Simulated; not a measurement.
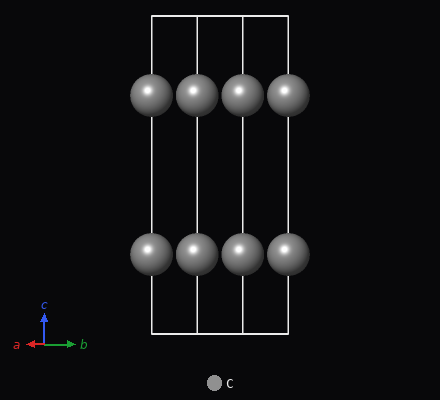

C (P6_3/mmc, No. 194): the end point of a relaxation with the program, DFT PBE, scalar-relativistic, plane waves, PAW.

```cif
data_structure
_symmetry_space_group_name_H-M 'P 1'
_symmetry_Int_Tables_number 1
_cell_length_a 2.4665
_cell_length_b 2.4665
_cell_length_c 8.5983
_cell_angle_alpha 90.000
_cell_angle_beta 90.000
_cell_angle_gamma 120.000
_cell_volume 45.30
loop_
_atom_site_label
_atom_site_type_symbol
_atom_site_fract_x
_atom_site_fract_y
_atom_site_fract_z
_atom_site_occupancy
C1 C 0.00000 0.00000 0.25000 1
C2 C 0.00000 0.00000 0.75000 1
C3 C 0.33333 0.66667 0.25000 1
C4 C 0.66667 0.33333 0.75000 1
```

**What will a dark-field STEM-like image along [210] show? The image is simulated as a sum over atoms of Z^1.7, blurred by a 0.80 Å probe (no channelling). Shot noise, a slight drift and the speckle of an amorphous layer were added.**

The columns repeat on a rectangular net of 1.23 × 4.30 Å (plane group p2mm). All columns are alike (C). The shortest distance between visible columns is 1.23 Å in projection. Along the beam the structure repeats every 4.27 Å (by the cell; the image doesn't show it).

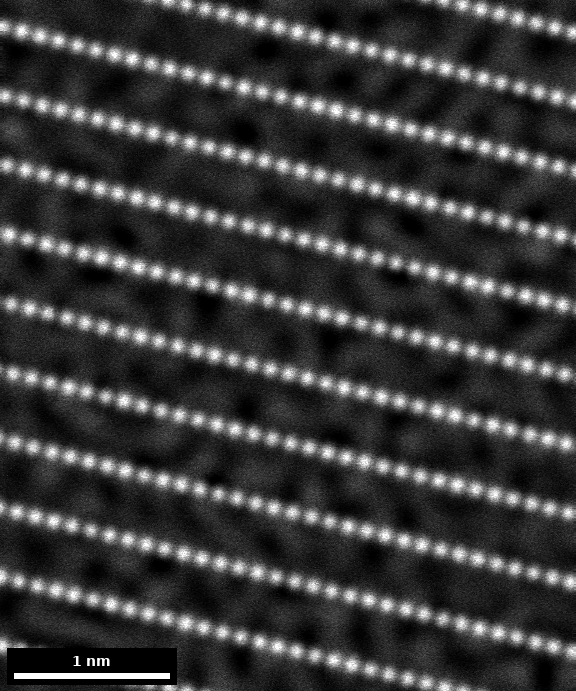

The simulated image.

A run of the PBE cell relaxation behind this (4 atoms in its input) took 6.4 s of wall time on 2 threads (processor not recorded). The program was a development build.
